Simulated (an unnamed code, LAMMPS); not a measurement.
# Amorphous Si0.3C0.7 (96 atoms) in motion, part 2 of 3

How do the atoms of amorphous Si0.3C0.7 (96 atoms) move, and what local order do they keep?

unnamed code; Kohn-Sham DFT, RPBE, PAW (set soft_2), plane waves.

The cell: 29 Si and 67 C. The quench rate of 50 K/ps is many orders above laboratory rates. The starting topology of bonds comes from the classical model.

So far. Step 3 (Single point at the start): The r.m.s. force component of 0.93 eV/Å and the pressure of 1.9 GPa set the starting point.

### 4. Dynamics started at 300 K

A Nosé–Hoover thermostat steers the temperature while disturbing the dynamics little. The time step is 1.0 fs.

input.yaml reads:

```yaml
crystal:
  lattice:
    - [9.8331, 0.0, 0.0]
    - [0.0, 9.8331, 0.0]
    - [0.0, 0.0, 9.8331]
  atoms:
    [... the 96 atom lines of step 3 ...]
kpoints:
  mp_grid: { grid: [1, 1, 1] }
hamiltonian:
  xc: rpbe
scf:
  occupations: { method: gaussian, width: 0.025 }
output:
  forces: true
  stress: true
md:
  timestep: 1.0
  n_steps: 82
  ensemble: nvt_nose_hoover
  temperature: 300
  initial_velocities: maxwell_boltzmann
  seed: 8959
```

Started as:

```console
$ dft run input.yaml --threads 4 --pin off --max-ram 15872MiB --backend cpu --events-out ev --progress --plain --runs-dir out
```

Numbers of over 12 decimals in the logs are rounded to 6 here.

The program printed:

```text
Warning: md: disabling space-group detection — thermal motion breaks the input geometry's symmetry, so no spatial operation reduces the k-mesh or symmetrises the density; time reversal is kept, so that k and −k are solved as one point where they differ and the mesh holds both, and exact exchange and, on two spinor components, a DFT+U term hold to it where the run has them: [...]
Warning: output.stress: scf.convergence.dr2_threshold = 9.6e-8 eV (the default of an md: trajectory) is looser than the 9.6e-9 eV advised for a printed stress (1e-10 eV for each atom of the cell: 96). What an SCF threshold leaves in a stress goes as its square root, and in the free energy as the threshold itself, and one threshold admits the most on a small cell: [...]
[...]
Crystal: 96 atoms, lattice volume = 950.761 Å³
Basis set: ecut = 420 eV, 18613 PW (Γ), exchange–correlation on 144×144×144 points (8 copies of the dense FFT grid, shifted against one another)
Bands: 288, of which v1, the nominal top of the filled ones, is band 192 counted from 1 (191 counted from 0)
Symmetry: 1 space group operations
k-points: 1
[...]
SCF iter   1: F=—  HF=-35349.497968 eV  |F-HF|=—  |Δ(HF+E_count)|=         —  Δρ=1.24e-2  dr2=2.32e0  ethr=1.77e-3  ⟨swp⟩=6.0  Hψ=1323  notcnv=0  defer=28
[...]
SCF iter   9: F=-35349.173954 eV  HF=-35349.173954 eV  |F-HF|=3.10e-9  |Δ(HF+E_count)|=   3.03e-7  Δρ=1.47e-6  dr2=4.29e-8  ethr=2.50e-11  ⟨swp⟩=4.0  Hψ=836  notcnv=0
SCF 1 converged in 9 iterations: F = -35349.173954 eV  dr2 = 4.29e-8
[...]
md step     0: t =     0.00 fs  T =   300.0 K  F+E_penalty+E_count = -35349.17395448 eV  E_kin = 3.683910 eV  conserved = -35345.49004451 eV  P_inst = 2.3285 GPa  (9 SCF iters)
[...]
md step     1: t =     1.00 fs  T =   297.4 K  F+E_penalty+E_count = -35349.14184569 eV  E_kin = 3.652015 eV  conserved = -35345.48983141 eV  P_inst = 2.2733 GPa  (7 SCF iters)
[...]
md step     2: t =     2.00 fs  T =   300.4 K  F+E_penalty+E_count = -35349.17835750 eV  E_kin = 3.688361 eV  conserved = -35345.49000315 eV  P_inst = 2.2444 GPa  (7 SCF iters)
md step     3: t =     3.00 fs  T =   308.7 K  F+E_penalty+E_count = -35349.28126592 eV  E_kin = 3.790706 eV  conserved = -35345.49056919 eV  P_inst = 2.2409 GPa  (7 SCF iters)
md step     4: t =     4.00 fs  T =   321.7 K  F+E_penalty+E_count = -35349.44190065 eV  E_kin = 3.950360 eV  conserved = -35345.49152833 eV  P_inst = 2.2621 GPa  (7 SCF iters)
md step     5: t =     5.00 fs  T =   338.1 K  F+E_penalty+E_count = -35349.64531085 eV  E_kin = 4.152372 eV  conserved = -35345.49284453 eV  P_inst = 2.3084 GPa  (4 SCF iters)
md step     6: t =     6.00 fs  T =   356.4 K  F+E_penalty+E_count = -35349.87112166 eV  E_kin = 4.376433 eV  conserved = -35345.49439874 eV  P_inst = 2.3804 GPa  (3 SCF iters)
md step     7: t =     7.00 fs  T =   374.5 K  F+E_penalty+E_count = -35350.09567401 eV  E_kin = 4.599055 eV  conserved = -35345.49595354 eV  P_inst = 2.4789 GPa  (4 SCF iters)
md step     8: t =     8.00 fs  T =   390.7 K  F+E_penalty+E_count = -35350.29593597 eV  E_kin = 4.797492 eV  conserved = -35345.49715206 eV  P_inst = 2.6033 GPa  (4 SCF iters)
md step     9: t =     9.00 fs  T =   403.5 K  F+E_penalty+E_count = -35350.45506066 eV  E_kin = 4.955224 eV  conserved = -35345.49760182 eV  P_inst = 2.7500 GPa  (3 SCF iters)
md step    10: t =    10.00 fs  T =   412.7 K  F+E_penalty+E_count = -35350.56822450 eV  E_kin = 5.067613 eV  conserved = -35345.49706095 eV  P_inst = 2.9109 GPa  (7 SCF iters)
md step    11: t =    11.00 fs  T =   419.0 K  F+E_penalty+E_count = -35350.64580421 eV  E_kin = 5.144848 eV  conserved = -35345.49568265 eV  P_inst = 3.0739 GPa  (4 SCF iters)
md step    12: t =    12.00 fs  T =   424.2 K  F+E_penalty+E_count = -35350.71051692 eV  E_kin = 5.209019 eV  conserved = -35345.49406494 eV  P_inst = 3.2244 GPa  (4 SCF iters)
md step    13: t =    13.00 fs  T =   430.4 K  F+E_penalty+E_count = -35350.78814468 eV  E_kin = 5.285146 eV  conserved = -35345.49293895 eV  P_inst = 3.3494 GPa  (4 SCF iters)
md step    14: t =    14.00 fs  T =   439.0 K  F+E_penalty+E_count = -35350.89647795 eV  E_kin = 5.390544 eV  conserved = -35345.49273219 eV  P_inst = 3.4398 GPa  (4 SCF iters)
md step    15: t =    15.00 fs  T =   450.2 K  F+E_penalty+E_count = -35351.03883984 eV  E_kin = 5.528541 eV  conserved = -35345.49337281 eV  P_inst = 3.4924 GPa  (4 SCF iters)
md step    16: t =    16.00 fs  T =   463.3 K  F+E_penalty+E_count = -35351.20512485 eV  E_kin = 5.689357 eV  conserved = -35345.49444575 eV  P_inst = 3.5094 GPa  (5 SCF iters)
md step    17: t =    17.00 fs  T =   476.9 K  F+E_penalty+E_count = -35351.37815621 eV  E_kin = 5.856180 eV  conserved = -35345.49549349 eV  P_inst = 3.4974 GPa  (4 SCF iters)
md step    18: t =    18.00 fs  T =   489.6 K  F+E_penalty+E_count = -35351.54088071 eV  E_kin = 6.012185 eV  conserved = -35345.49620096 eV  P_inst = 3.4650 GPa  (4 SCF iters)
md step    19: t =    19.00 fs  T =   500.5 K  F+E_penalty+E_count = -35351.68153874 eV  E_kin = 6.145702 eV  conserved = -35345.49640560 eV  P_inst = 3.4215 GPa  (5 SCF iters)
md step    20: t =    20.00 fs  T =   509.2 K  F+E_penalty+E_count = -35351.79643130 eV  E_kin = 6.253033 eV  conserved = -35345.49605463 eV  P_inst = 3.3746 GPa  (8 SCF iters)
md step    21: t =    21.00 fs  T =   516.2 K  F+E_penalty+E_count = -35351.89073521 eV  E_kin = 6.339254 eV  conserved = -35345.49521158 eV  P_inst = 3.3299 GPa  (4 SCF iters)
md step    22: t =    22.00 fs  T =   522.6 K  F+E_penalty+E_count = -35351.97739557 eV  E_kin = 6.417071 eV  conserved = -35345.49407906 eV  P_inst = 3.2906 GPa  (4 SCF iters)
md step    23: t =    23.00 fs  T =   529.6 K  F+E_penalty+E_count = -35352.07385864 eV  E_kin = 6.503547 eV  conserved = -35345.49298841 eV  P_inst = 3.2583 GPa  (5 SCF iters)
[...]
md step    75: t =    75.00 fs  T =   631.3 K  F+E_penalty+E_count = -35355.05536812 eV  E_kin = 7.751834 eV  conserved = -35345.49921233 eV  P_inst = 3.6084 GPa  (3 SCF iters)
md step    76: t =    76.00 fs  T =   639.8 K  F+E_penalty+E_count = -35355.19494865 eV  E_kin = 7.856088 eV  conserved = -35345.50029900 eV  P_inst = 3.5171 GPa  (4 SCF iters)
md step    77: t =    77.00 fs  T =   645.1 K  F+E_penalty+E_count = -35355.29577930 eV  E_kin = 7.921399 eV  conserved = -35345.50088846 eV  P_inst = 3.4271 GPa  (4 SCF iters)
md step    78: t =    78.00 fs  T =   646.5 K  F+E_penalty+E_count = -35355.34916828 eV  E_kin = 7.939416 eV  conserved = -35345.50077316 eV  P_inst = 3.3464 GPa  (3 SCF iters)
md step    79: t =    79.00 fs  T =   644.4 K  F+E_penalty+E_count = -35355.35744971 eV  E_kin = 7.912549 eV  conserved = -35345.50004906 eV  P_inst = 3.2795 GPa  (3 SCF iters)
md step    80: t =    80.00 fs  T =   639.5 K  F+E_penalty+E_count = -35355.33274576 eV  E_kin = 7.852853 eV  conserved = -35345.49895082 eV  P_inst = 3.2280 GPa  (6 SCF iters)
md step    81: t =    81.00 fs  T =   633.4 K  F+E_penalty+E_count = -35355.29338931 eV  E_kin = 7.778538 eV  conserved = -35345.49771938 eV  P_inst = 3.1897 GPa  (4 SCF iters)
[...]
md step    82: t =    82.00 fs  T =   627.9 K  F+E_penalty+E_count = -35355.25993746 eV  E_kin = 7.709978 eV  conserved = -35345.49657571 eV  P_inst = 3.1603 GPa  (6 SCF iters)
SCF converged after 6 iterations
Free energy (F): -35355.259937 eV
[...]
Internal energy: -35355.259937 eV  (E = F + TS)
E sigma→0 (E₀):  -35355.259937 eV
Fermi energy:    9.450642 eV
[...]
--- Forces (eV/Å), atoms counted from 1 ---
  atom   1  Si     0.09037798     0.36935051    -0.39025722
  atom   2  Si    -0.86458500    -0.12801037    -0.34982588
  atom   3  Si    -0.84921836    -1.66283634    -0.18554492
  atom   4  Si     1.13345891     0.37029661     0.06389464
  atom   5  Si    -0.10346730    -1.81785460     0.05420904
  atom   6  Si     0.96516394    -0.22709165    -0.22460657
  atom   7  Si     0.69618925    -0.04202410    -0.02653802
  atom   8  Si    -0.41042748     0.72292138     0.99109436
  atom   9  Si    -1.46245991     0.29463635    -0.95203842
  atom  10  Si     2.37688077     0.44060618     0.23632309
  atom  11  Si     0.83010464    -1.27174943    -1.06998197
  atom  12  Si    -0.83185081    -0.88317227     0.37652041
  atom  13  Si     0.69848021    -0.02100465     0.20876712
  atom  14  Si     0.87195565     0.69625819    -0.27089696
[...]
atom  95  C      0.52828220     1.15052799    -0.11482346
  atom  96  C     -0.79473040     0.44997398     0.51479481
  max |Σ_I F_I| component: 6.41e-5 eV/Å
--- Stress (GPa, compression-positive) ---
        1.683672      -3.691328       0.714313
       -3.691329       0.550039       1.604166
        0.714314       1.604165       4.621462
  P = ⅓ Tr σ = 2.2851 GPa (22.851 kbar)
--- MD trajectory: 82 steps, t = 0.0 → 82.0 fs ---
  final state: T = 627.9 K   F+E_penalty+E_count = -35355.25993746 eV   E_kin = 7.709978 eV
  conserved energy: peak-to-peak 1.106e-2 eV (1.152e-4 eV/atom) over 82.0 fs
```

Wall time 5.1 min (4 threads of Intel Xeon 6975P-C (Granite Rapids), shared host); peak memory 1.4 GiB.

The program notes that the SCF threshold is loose for the stress and it switched symmetry off.

Rows from the run:

| time (fs) | T (K) | potential (meV/atom) | conserved (meV/atom) |
| --- | --- | --- | --- |
| 0.0 | 300 | 0.0 | 0.00 |
| 5.0 | 338 | -4.9 | -0.03 |
| 11.0 | 419 | -15.3 | -0.06 |
| 16.0 | 463 | -21.2 | -0.05 |
| 22.0 | 523 | -29.2 | -0.04 |
| 27.0 | 582 | -37.6 | -0.05 |
| 33.0 | 642 | -46.7 | -0.06 |
| 38.0 | 641 | -48.3 | -0.07 |
| 44.0 | 631 | -49.6 | -0.07 |
| 49.0 | 595 | -47.3 | -0.08 |
| 55.0 | 536 | -42.1 | -0.04 |
| 60.0 | 559 | -47.1 | -0.10 |
| 66.0 | 539 | -46.4 | -0.04 |
| 71.0 | 588 | -54.3 | -0.08 |
| 77.0 | 645 | -63.8 | -0.11 |
| 82.0 | 628 | -63.4 | -0.07 |

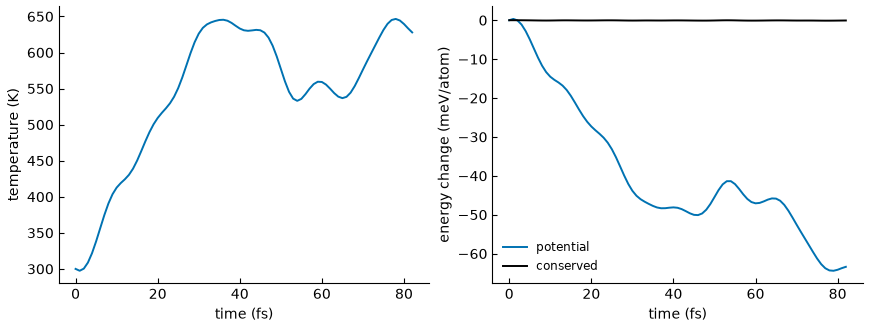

Temperature and energies against time.

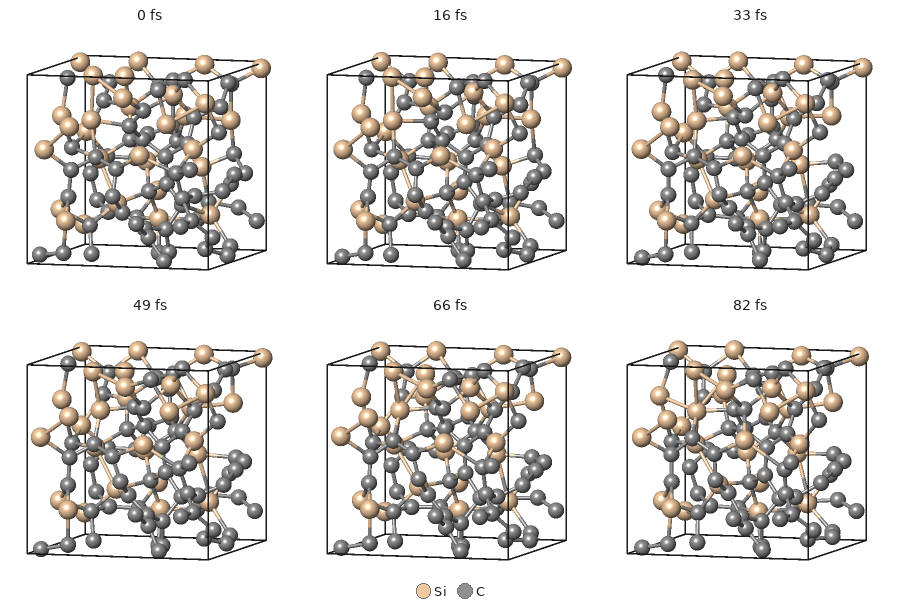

6 frames of the run.

Mean square displacement from the first frame to the last: Si 0.17 Å², C 0.13 Å².

Mean square displacement against time lag:

| time lag (fs) | C (Å²) | Si (Å²) |
| --- | --- | --- |
| 1.0 | 1.0e-4 | 6.0e-5 |
| 4.0 | 0.00158 | 9.6e-4 |
| 7.0 | 0.00467 | 0.00293 |
| 11.0 | 0.0106 | 0.00714 |
| 12.0 | 0.0123 | 0.00846 |
| 16.0 | 0.0196 | 0.0147 |
| 19.0 | 0.0252 | 0.0204 |
| 22.0 | 0.0309 | 0.0268 |
| 26.0 | 0.0386 | 0.0362 |
| 29.0 | 0.0444 | 0.0439 |
| 31.0 | 0.0483 | 0.0493 |
| 34.0 | 0.0543 | 0.0577 |
| 37.0 | 0.0603 | 0.0663 |
| 41.0 | 0.0684 | 0.0780 |

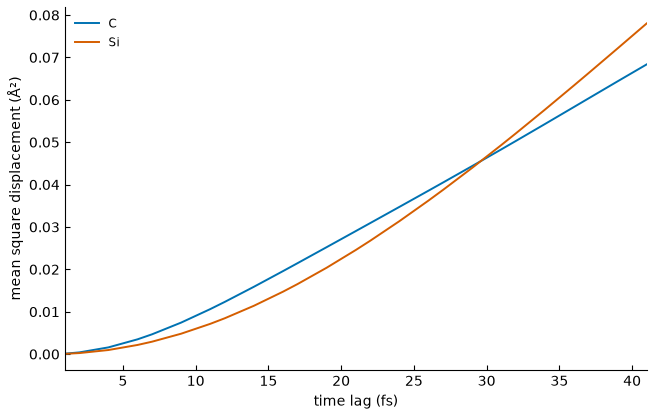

Mean square displacement, plotted against time lag.

Over the second half of 82 fs the temperature averages 588 K with swings of 40 K r.m.s. The conserved energy stays within 0.12 meV/atom, peak to peak. From first frame to last Si has the largest mean square displacement, 0.17 Å² at the end; the farthest move is 0.95 Å. The mean temperature of 588 K lies well off the 300 K of the input, so the thermostat hasn't yet brought the run to equilibrium. The run spans 0.08 ps, too short for its means to be equilibrium values.

### 5. Local order late in the run

The g(r) is a mean over the second half.

Density 2.83 g/cm³, 9.904 Å³ an atom.

Mean of 15 frames. Pair distribution functions g(r), in bins of 0.2 Å:

| r (Å) | total | C-C | C-Si | Si-Si |
| --- | --- | --- | --- | --- |
| 1.20 | 0.01 | 0.03 | 0.00 | 0.00 |
| 1.40 | 1.72 | 3.52 | 0.00 | 0.00 |
| 1.60 | 0.90 | 1.85 | 0.00 | 0.00 |
| 1.80 | 0.71 | 0.00 | 1.69 | 0.00 |
| 2.00 | 1.02 | 0.00 | 2.42 | 0.00 |
| 2.20 | 0.27 | 0.06 | 0.46 | 0.54 |
| 2.40 | 0.80 | 1.07 | 0.42 | 1.10 |
| 2.60 | 1.04 | 1.51 | 0.59 | 0.61 |
| 2.80 | 1.10 | 0.89 | 1.35 | 1.09 |
| 3.00 | 1.44 | 1.20 | 1.59 | 2.08 |
| 3.20 | 1.31 | 1.30 | 1.20 | 1.92 |
| 3.40 | 0.95 | 0.97 | 0.87 | 1.22 |
| 3.60 | 0.96 | 1.06 | 0.84 | 0.99 |
| 3.80 | 1.00 | 1.07 | 0.97 | 0.75 |
| 4.00 | 0.91 | 0.96 | 0.87 | 0.84 |
| 4.20 | 0.94 | 0.98 | 0.88 | 1.00 |
| 4.40 | 0.95 | 1.00 | 0.93 | 0.83 |
| 4.60 | 0.99 | 0.97 | 1.04 | 0.91 |
| 4.80 | 1.00 | 0.97 | 1.01 | 1.08 |

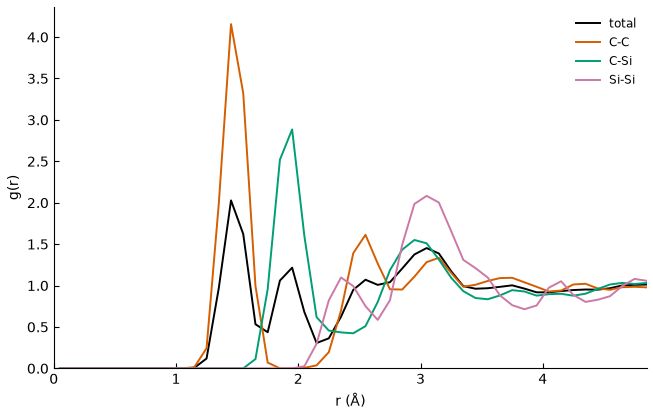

Pair distribution functions, lightly smoothed.

[end of part 2 of 3]

[Logs are printed without paths, hosts, clocks, repeated set-up lines and the standing remarks that a program may print on its own settings, such as how far it seeks lower states.]

[Hosts, paths, dates, database ids (printed as entryN), source tags and the programs' standing remarks are cut or masked in the printed files.]
